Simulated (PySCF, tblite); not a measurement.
# C₃H₈Al₂Cl₂O₂: geometry, infrared bands and NMR shifts

Aim: predict the infrared bands and NMR shifts of C₃H₈Al₂Cl₂O₂ (`O=COC[CH2][AlH-]1[Cl+][AlH2-][Cl+]1`).

Programs: tblite 0.8.0 and PySCF 2.14.0, with density-fitted response routines of our own. Each step states its level of theory. These are calculated values for one molecule in the gas phase, unless marked as measured. Atoms are numbered from 0 throughout.

### 1 The starting structure

17 atoms, charge 0, multiplicity 1; geometry from: force field or distance geometry start.

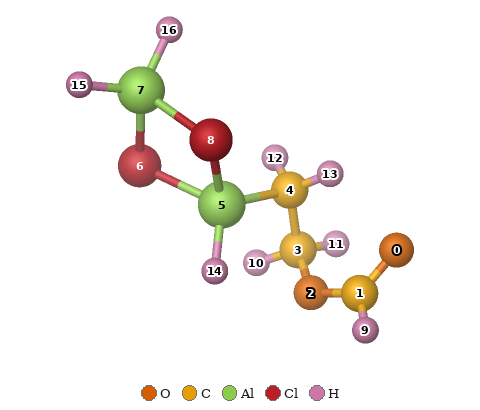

The starting geometry (oxygen orange, carbon amber, aluminium green, chlorine red, hydrogen pink), atoms numbered.

### 2 Optimising the geometry with GFN2-xTB

What the job is given:

```
{"job": {"kind": "relax", "xc": "GFN2-xTB", "basis": "xTB"}, "charge": 0, "multiplicity": 1}
O     -2.936500     1.651600     0.556700
C     -2.911000     1.091200    -0.588000
O     -2.257600    -0.136800    -0.709500
C     -1.629200    -0.841400     0.293000
C     -0.513100     0.006000     0.872200
Al     0.688300     0.353600    -0.690100
Cl     2.433600    -1.026200    -0.528300
Al     3.752300     0.632900     0.090400
Cl     2.103500     2.014700    -0.480600
H     -3.379200     1.552200    -1.453900
H     -1.212900    -1.763800    -0.149400
H     -2.334300    -1.061100     1.133800
H      0.025900    -0.650600     1.611800
H     -0.865400     0.934500     1.354300
H     -0.016400     0.377100    -2.112900
H      5.027700     0.722300    -0.843700
H      4.017400     0.805200     1.634400
```

Run with:

```bash
> OMP_NUM_THREADS=1 python probes_run.py task.json out
```

One launch serves the whole session: the jobs run in the order shown.

Log:

```text
step      E/eV     max force
  0    -817.20962    6.110
  1    -817.58681    6.119
  2    -817.81368    1.489
  3    -817.88166    0.801
  4    -817.96181    0.561
  5    -817.98087    0.433
  6    -818.01728    0.329
  7    -818.02972    0.320
  8    -818.05069    0.330
  9    -818.06222    0.341
 10    -818.07703    0.355
 11    -818.09113    0.425
 12    -818.10595    0.381
 13    -818.11814    0.260
 14    -818.12782    0.239
 15    -818.13485    0.166
 16    -818.13995    0.175
 17    -818.14363    0.134
 18    -818.14704    0.129
 19    -818.15117    0.165
 20    -818.15639    0.204
 21    -818.16235    0.203
 22    -818.16810    0.174
 23    -818.17284    0.153
 24    -818.17737    0.201
 25    -818.18352    0.193
 26    -818.19182    0.248
 27    -818.20129    0.249
 28    -818.21077    0.296
 29    -818.21976    0.356
 30    -818.21303    1.456
 31    -818.23235    0.250
 32    -818.23750    0.201
 33    -818.25166    0.516
 34    -818.25617    0.335
 35    -818.26780    0.435
 36    -818.27299    0.390
 37    -818.27857    0.390
 38    -818.28523    0.321
 39    -818.30010    0.606
 40    -818.30296    0.247
 41    -818.30909    0.174
 42    -818.31284    1.033
 43    -818.31963    0.236
 44    -818.32283    0.150
 45    -818.32990    0.242
 46    -818.33404    0.230
 47    -818.34375    0.236
 48    -818.35291    0.252
 49    -818.36092    0.335
 50    -818.34287    1.750
 51    -818.37062    0.169
 52    -818.37398    0.109
 53    -818.38042    0.233
 54    -818.38347    0.254
 55    -818.39076    0.224
 56    -818.39517    0.192
 57    -818.40390    0.257
 58    -818.41431    0.298
 59    -818.40456    1.152
 60    -818.42711    0.211
 61    -818.43239    0.254
 62    -818.44626    0.293
 63    -818.45390    0.258
 64    -818.47128    0.262
 65    -818.48141    0.188
 66    -818.48845    0.191
 67    -818.49529    0.224
 68    -818.50200    0.358
 69    -818.50853    0.300
 70    -818.51505    0.139
 71    -818.51938    0.143
 72    -818.52192    0.108
 73    -818.52341    0.093
 74    -818.52451    0.084
 75    -818.52549    0.076
 76    -818.52644    0.110
 77    -818.52765    0.106
 78    -818.52932    0.104
 79    -818.53165    0.129
 80    -818.53451    0.195
 81    -818.53788    0.232
 82    -818.54139    0.200
 83    -818.54540    0.182
 84    -818.54882    0.158
 85    -818.55389    0.160
 86    -818.55858    0.177
 87    -818.56352    0.207
 88    -818.56810    0.205
 89    -818.57485    0.192
 90    -818.58206    0.186
 91    -818.58799    0.138
 92    -818.59167    0.129
 93    -818.59427    0.120
 94    -818.59648    0.126
 95    -818.59886    0.128
 96    -818.60082    0.132
 97    -818.60236    0.126
 98    -818.60409    0.133
 99    -818.60634    0.126
100    -818.60850    0.122
101    -818.61002    0.120
102    -818.61110    0.133
103    -818.61215    0.132
104    -818.61322    0.123
105    -818.61417    0.094
106    -818.61499    0.083
107    -818.61600    0.094
108    -818.61762    0.112
109    -818.62004    0.191
110    -818.62287    0.198
111    -818.62513    0.176
112    -818.62656    0.122
113    -818.62741    0.076
114    -818.62798    0.060
115    -818.62858    0.050
116    -818.62904    0.062
117    -818.62989    0.070
118    -818.63077    0.070
119    -818.63148    0.066
120    -818.63189    0.042
121    -818.63213    0.097
122    -818.63235    0.034
123    -818.63255    0.031
124    -818.63276    0.034
125    -818.63306    0.050
126    -818.63357    0.053
127    -818.63426    0.049
128    -818.63486    0.035
129    -818.63519    0.032
130    -818.63535    0.034
131    -818.63551    0.033
132    -818.63575    0.043
133    -818.63611    0.047
134    -818.63654    0.047
135    -818.63695    0.041
136    -818.63728    0.038
137    -818.63756    0.045
138    -818.63783    0.042
139    -818.63809    0.040
140    -818.63830    0.050
141    -818.63848    0.033
142    -818.63866    0.054
143    -818.63884    0.042
144    -818.63898    0.036
145    -818.63912    0.028
146    -818.63927    0.040
147    -818.63946    0.055
148    -818.63967    0.049
149    -818.63984    0.032
150    -818.63998    0.028
151    -818.64008    0.021
152    -818.64019    0.024
153    -818.64030    0.027
154    -818.64042    0.032
155    -818.64055    0.027
156    -818.64067    0.022
157    -818.64076    0.021
158    -818.64083    0.020
159    -818.64088    0.025
160    -818.64093    0.026
161    -818.64097    0.021
162    -818.64100    0.013
163    -818.64102    0.017
164    -818.64105    0.016
165    -818.64108    0.019
166    -818.64111    0.021
167    -818.64113    0.018
168    -818.64116    0.020
169    -818.64120    0.023
170    -818.64125    0.022
171    -818.64130    0.018
172    -818.64135    0.020
173    -818.64142    0.026
174    -818.64151    0.030
175    -818.64162    0.041
176    -818.64174    0.039
177    -818.64185    0.023
178    -818.64197    0.027
179    -818.64209    0.033
180    -818.64224    0.047
181    -818.64242    0.049
182    -818.64262    0.035
183    -818.64282    0.040
184    -818.64298    0.032
185    -818.64306    0.070
186    -818.64318    0.030
187    -818.64327    0.020
188    -818.64344    0.027
189    -818.64351    0.027
190    -818.64361    0.022
191    -818.64367    0.017
192    -818.64372    0.019
193    -818.64375    0.018
194    -818.64377    0.012
195    -818.64379    0.009
```

Along the way: (not every step is listed)

```csv
step,energy from step 0 (eV),largest force (eV/Å)
0,0.0000,6.1100
1,-0.3772,6.1189
2,-0.6041,1.4894
3,-0.6720,0.8007
4,-0.7522,0.5609
5,-0.7713,0.4327
6,-0.8077,0.3292
7,-0.8201,0.3198
8,-0.8411,0.3298
26,-0.9822,0.2483
44,-1.1132,0.1499
62,-1.2366,0.2933
80,-1.3249,0.1955
98,-1.3945,0.1334
116,-1.4194,0.0616
134,-1.4269,0.0468
152,-1.4306,0.0240
170,-1.4316,0.0222
188,-1.4338,0.0267
190,-1.4340,0.0220
191,-1.4341,0.0168
192,-1.4341,0.0193
193,-1.4341,0.0176
194,-1.4342,0.0124
195,-1.4342,0.0093
```

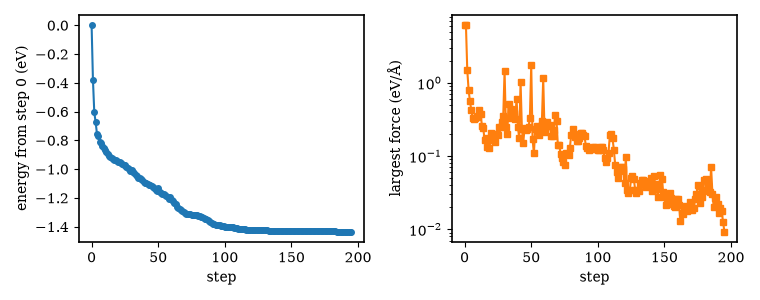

Energy and largest force along the relaxation.

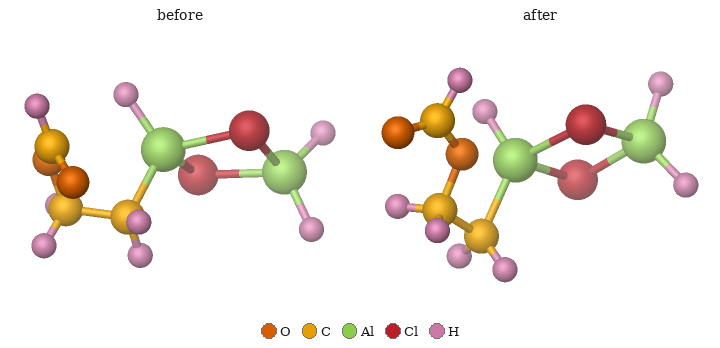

Before and after, at one scale.

Close pairs (by a distance rule), those that changed most:

```csv
bond,before (Å),after (Å),change (Å)
O2–Al5,2.987,2.040,-0.946
O0–C1,1.275,1.190,-0.085
O2–C3,1.377,1.453,+0.076
Cl6–Al7,2.208,2.140,-0.068
C1–O2,1.396,1.332,-0.064
Al7–H15,1.583,1.541,-0.042
Al5–H14,1.588,1.547,-0.041
Al7–H16,1.576,1.542,-0.034
```

The end geometry stands in the next job.

### 3 Infrared spectrum with GFN2-xTB

What the job is given:

```
{"job": {"kind": "ir", "xc": "GFN2-xTB", "basis": "xTB"}, "charge": 0, "multiplicity": 1}
O     -3.476571     1.219802    -0.679608
C     -2.316048     1.263095    -0.937253
O     -1.368698     0.550845    -0.328379
C     -1.746717    -0.353151     0.744851
C     -0.404186    -0.865372     1.248550
Al     0.550930    -0.137181    -0.387548
Cl     2.671465    -0.880296    -0.114327
Al     3.437935     1.108711    -0.303205
Cl     1.393104     1.895839    -0.475884
H     -1.856560     1.900393    -1.709749
H     -2.382454    -1.132091     0.320307
H     -2.332426     0.213839     1.473062
H     -0.425273    -1.954641     1.332483
H     -0.216226    -0.493088     2.260336
H      0.348771    -0.635279    -1.838171
H      4.134031     1.334756    -1.659804
H      3.981926     1.625313     1.044430
```

Log:

```text
mode    cm-1     km/mol
  1      29.8      0.15
  2      47.9      2.53
  3      61.8      0.33
  4      72.1      1.49
  5      90.4      2.58
  6     136.8      1.32
  7     151.2      1.93
  8     189.5      0.49
  9     216.1      8.92
 10     265.5     14.28
 11     316.0     43.43
 12     326.6     17.61
 13     339.0     45.50
 14     380.2      3.62
 15     390.7     60.85
 16     411.0      7.40
 17     421.3     36.65
 18     470.7     57.39
 19     556.6    104.02
 20     608.2     61.05
 21     648.0    594.52
 22     714.8    334.22
 23     742.7    203.03
 24     763.7    265.56
 25     871.9     15.99
 26     921.9     48.98
 27     938.5      5.64
 28    1038.1     15.11
 29    1114.8    315.33
 30    1146.6     42.99
 31    1159.6      3.32
 32    1198.0      8.57
 33    1292.6      4.81
 34    1331.9     21.82
 35    1454.5      6.36
 36    1478.5      5.98
 37    1773.6    111.48
 38    1797.2    606.49
 39    1801.0     92.25
 40    1812.0    369.63
 41    2844.3     56.16
 42    2932.8      9.58
 43    2958.1     16.89
 44    2961.3     19.97
 45    2980.8     22.76
```

The strongest bands and the atoms that carry them (share of the mass-weighted mode):

```csv
cm⁻¹,km/mol,atoms
648,594.5,"H14 21 %, H16 20 %, H15 20 %, Al5 14 %"
715,334.2,"H14 63 %, C1 11 %"
743,203.0,"C1 26 %, H14 23 %, O2 15 %, O0 11 %"
764,265.6,"H16 44 %, H15 44 %"
1115,315.3,"O2 48 %, C1 35 %"
1774,111.5,H14 96 %
1797,606.5,"C1 37 %, O0 26 %, H16 23 %, H15 12 %"
1812,369.6,"H15 64 %, H16 30 %"
```

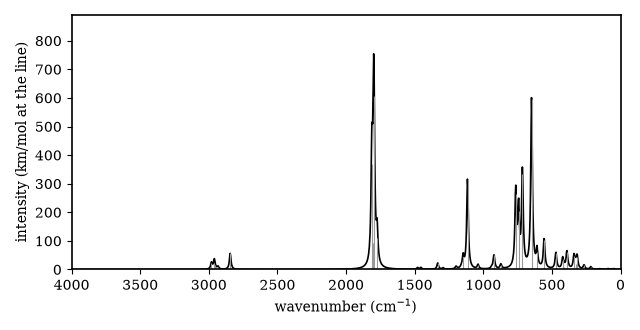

The infrared spectrum from these modes, unscaled. Lines are broadened to a width of 14 cm⁻¹ (Lorentzian).

### 4 Shielding tensors: PBE0/pcSseg-1

The job, as its differences from that of step 3:

```diff
@@ -1,2 +1,2 @@
-{"job": {"kind": "ir", "xc": "GFN2-xTB", "basis": "xTB"}, "charge": 0, "multiplicity": 1}
+{"job": {"kind": "nmr", "xc": "PBE0", "basis": "pcSseg-1"}, "charge": 0, "multiplicity": 1}
 O     -3.476571     1.219802    -0.679608
```

With the program's defaults for keys left out, this is: GIAO PBE0/pcSseg-1 NMR shielding, non-relativistic, gas phase.

Log:

```text
coarse grid: 16888 points
cycle   1  E = -1673.8403001281  dE =  1.342e+00  |g| = 8.817e-01  |ddm| = 3.766e+00
cycle   2  E = -1673.4982139827  dE =  3.421e-01  |g| = 1.614e+00  |ddm| = 1.542e+00
cycle   3  E = -1673.9819600267  dE = -4.837e-01  |g| = 2.733e-01  |ddm| = 1.087e+00
cycle   4  E = -1673.9946792228  dE = -1.272e-02  |g| = 9.200e-02  |ddm| = 2.127e-01
cycle   5  E = -1673.9960778473  dE = -1.399e-03  |g| = 2.319e-02  |ddm| = 6.170e-02
cycle   6  E = -1673.9961738004  dE = -9.595e-05  |g| = 5.587e-03  |ddm| = 1.941e-02
cycle   7  E = -1673.9961804581  dE = -6.658e-06  |g| = 1.667e-03  |ddm| = 5.189e-03
final grid: 146288 points
cycle   8  E = -1674.0675331641  dE = -2.447e-05  |g| = 1.445e-02  |ddm| = 2.383e-02
cycle   9  E = -1674.0674834693  dE =  4.969e-05  |g| = 2.188e-02  |ddm| = 2.055e-02
cycle  10  E = -1674.0675695825  dE = -8.611e-05  |g| = 2.750e-03  |ddm| = 1.283e-02
cycle  11  E = -1674.0675708479  dE = -1.265e-06  |g| = 7.147e-04  |ddm| = 1.810e-03
cycle  12  E = -1674.0675709287  dE = -8.085e-08  |g| = 1.771e-04  |ddm| = 5.084e-04
cycle  13  E = -1674.0675709353  dE = -6.628e-09  |g| = 3.796e-05  |ddm| = 1.591e-04
cycle  14  E = -1674.0675709356  dE = -3.010e-10  |g| = 8.591e-06  |ddm| = 3.496e-05
converged SCF energy = -1674.0675709356

GIAO shielding tensors (ppm)
atom      isotropic    diamagn.    paramagn.     s11        s22        s33       span
  0 O     -137.369     397.665    -535.034   -451.410   -265.573    304.877    756.288
  1 C       25.964     245.777    -219.813    -82.053     77.673     82.270    164.323
  2 O      104.874     409.633    -304.759    -47.330    120.024    241.928    289.258
  3 C      115.680     246.423    -130.743     79.763    102.734    164.543     84.779
  4 C      172.925     252.486     -79.561    149.900    173.318    195.556     45.656
  5 Al     460.527     793.777    -333.249    351.821    475.927    553.834    202.013
  6 Cl     906.172    1150.950    -244.778    804.463    911.446   1002.605    198.142
  7 Al     415.757     795.150    -379.393    365.638    386.023    495.611    129.973
  8 Cl     928.808    1152.521    -223.713    823.515    956.504   1006.404    182.889
  9 H       23.821      27.596      -3.775     18.735     26.197     26.532      7.798
 10 H       27.064      30.407      -3.343     22.014     27.044     32.133     10.118
 11 H       26.826      30.418      -3.591     21.496     27.243     31.741     10.245
 12 H       30.523      31.026      -0.503     26.142     28.743     36.684     10.542
 13 H       30.090      31.329      -1.239     26.422     28.231     35.617      9.195
 14 H       27.119      30.370      -3.250     22.869     26.243     32.246      9.376
 15 H       27.158      28.212      -1.053     23.833     24.262     33.380      9.547
 16 H       27.196      28.544      -1.348     23.974     24.303     33.312      9.337
```

Wall time 85 s (1 thread of Arm Neoverse N1, shared host); peak memory 0.97 GiB.

The references, computed at this level on geometries of the same kind, shield at (ppm): ¹H TMS 31.72, ¹³C TMS 186.9, ¹⁷O H2O 336.1, ²⁷Al AlH4- 490.0, ³⁵Cl HCl 950. Their shielding less the atom's gives the shift. The references are single molecules in the gas phase, so shifts against H2O, NH3, PH3, H3PO4 or CFCl3 are not on the usual liquid scales and can be off by tens of ppm. Shifts against hydride references such as AlH4− lie on their own scale. Atoms listed in one row are averaged.

```csv
atoms,environment,σ (ppm),δ (ppm)
C1,ester carbonyl carbon,26.0,161.0
C3,sp3 CH2 bonded to O,115.7,71.2
C4,sp3 CH2 bonded to Al,172.9,14.0
H9,hydrogen on an ester carbonyl carbon,23.82,7.90
"H10, H11",hydrogen on an sp3 CH2 bonded to O,26.95,4.77
H14,,27.12,4.60
H15,"hydrogen on an aluminium bonded to 2 Cl, in a 4-membered ring",27.16,4.56
H16,"hydrogen on an aluminium bonded to 2 Cl, in a 4-membered ring",27.20,4.52
"H12, H13",hydrogen on an sp3 CH2 bonded to Al,30.31,1.41
O0,ester carbonyl oxygen,-137.4,473.4
O2,,104.9,231.2
Al7,"aluminium bonded to 2 Cl, 2 H, in a 4-membered ring",415.8,74.2
Al5,,460.5,29.4
"Cl6, Cl8","chlorine bonded to 2 Al, in a 4-membered ring",917,32
```

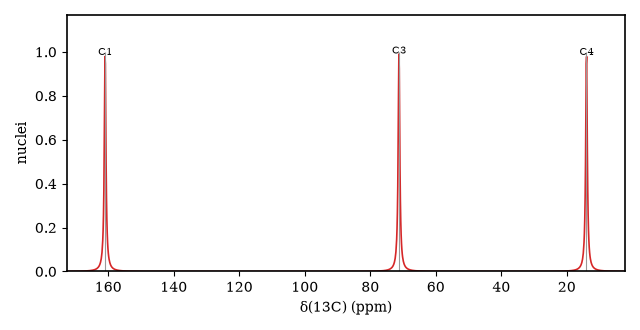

¹³C lines at the computed shifts, without couplings. Lines are broadened to a width of 0.59 ppm (Lorentzian).

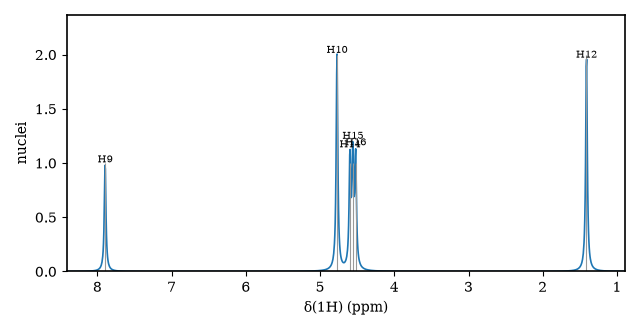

¹H lines at the computed shifts, without couplings. Lines are broadened to a width of 0.03 ppm (Lorentzian).

The run also stored atomic charges by several schemes (e):

```csv
atoms,Mulliken,IAO,Hirshfeld,ESP fit
O0,-0.37,-0.40,-0.22,-0.45
C1,0.47,0.41,0.20,0.46
O2,-0.57,-0.31,-0.04,-0.09
C3,0.04,-0.06,0.01,0.10
C4,-0.61,-0.63,-0.23,-0.44
Al5,0.94,0.74,0.33,0.49
"Cl6, Cl8",-0.35,-0.24,-0.04,-0.22
Al7,0.71,0.65,0.34,0.77
```

Mulliken charges:

O0 -0.37; C1 0.47; O2 -0.57; C3 0.04; C4 -0.61; Al5 0.94; Cl6 -0.34; Al7 0.71; Cl8 -0.35; H9 0.12; H10 0.15; H11 0.15; H12 0.14; H13 0.15; H14 -0.21; H15 -0.21; H16 -0.21

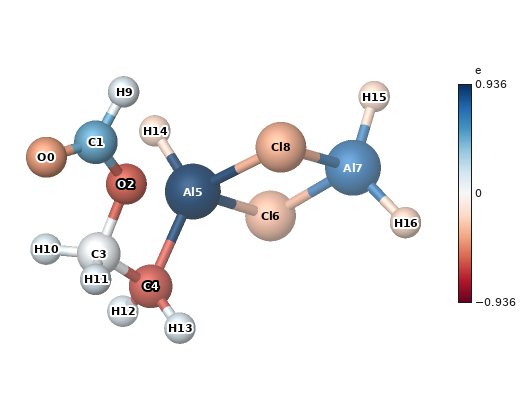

Mulliken charges, as colours on the atoms.

Mayer bond orders: O0–C1 2.02, C1–O2 1.00, O2–C3 0.72, C3–C4 1.02, C4–Al5 0.77, Al5–Cl6 0.42, Cl6–Al7 0.62, Al7–Cl8 0.51, Cl8–Al5 0.54.

### 5 Outcome

```
                                                                quantity                                   value
                               strongest single infrared mode (GFN2-xTB)                   1797 cm⁻¹, 606 km/mol
                                            zero-point energy (GFN2-xTB)                           63.1 kcal/mol
                                  ¹³C shifts against TMS (PBE0/pcSseg-1)                   161.0, 71.2, 14.0 ppm
  ¹H shifts against TMS (PBE0/pcSseg-1, means over atoms taken as alike)  7.90, 4.77, 4.60, 4.56, 4.52, 1.41 ppm
                                  ¹⁷O shifts against H2O (PBE0/pcSseg-1)                        473.4, 231.2 ppm
                               ²⁷Al shifts against AlH4- (PBE0/pcSseg-1)                          74.2, 29.4 ppm
³⁵Cl shifts against HCl (PBE0/pcSseg-1, means over atoms taken as alike)                                  32 ppm
```

What this shows: Over 195 steps the energy fell by 1.434 eV; of the close pairs, O2–Al5 changed most, 2.987 to 2.040 Å. No mode is imaginary among the 45: a minimum at this level. Unscaled tight-binding wavenumbers are off by several per cent, some by more. Its intensities can rank the bands wrongly. C1 (ester carbonyl carbon) lies farthest downfield among carbon, at 161.0 ppm; it is a carbonyl in resonance with an O or N lone pair, the region of acids, esters and amides. At PBE0/pcSseg-1: Shielding is most anisotropic at O0 (span 756 ppm, paramagnetic term -535 ppm).
